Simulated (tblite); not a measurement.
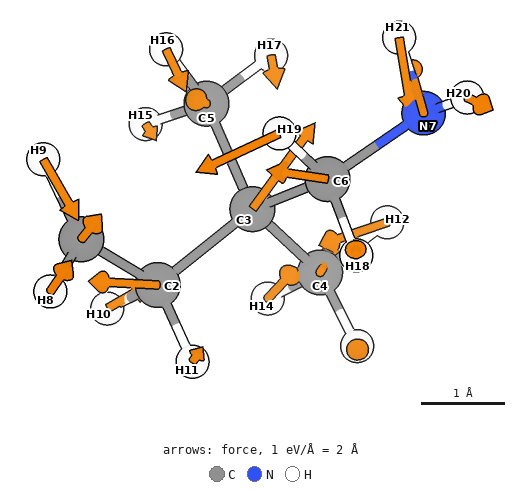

Starting geometry of C$_{6}$H$_{14}$N (multiplicity 2) with the computed forces as orange arrows. A ball-and-stick model, seen from a free direction.

These are results of tblite 0.8.0, GFN2-xTB geometry optimisation, gas phase, not measurements. 

Is this structure relaxed? If not, where do the atoms go?

It isn't relaxed: the largest force vector, on a C atom, is 0.79 eV/Å. The final displacements have little in common with the starting forces (cosine between the two patterns 0.21). The energy falls by 3.43 kcal/mol in 95 geometry steps. An H atom moves most after the best rigid fit: 0.68 Å. Largest moves by element: H 0.68 Å, N 0.08 Å, C 0.07 Å. Some distances before and after: C–C 1.568 → 1.538 Å, C–C 1.490 → 1.468 Å, C–C 1.548 → 1.529 Å, C–H 1.106 → 1.088 Å. Among the angles between lasting bonds that change: N–C–H 107.9° → 113.4°, C–C–H 112.6° → 109.5°, C–C–H 107.3° → 110.0°. Among other motions, groups turn about C–C by about 30°.

Cost: the GFN2-xTB geometry optimisation behind this (21 atoms in its input) needed 0.59 s on one thread of Arm Neoverse V1, with a peak memory of 0.18 GiB. The host was shared with other jobs.
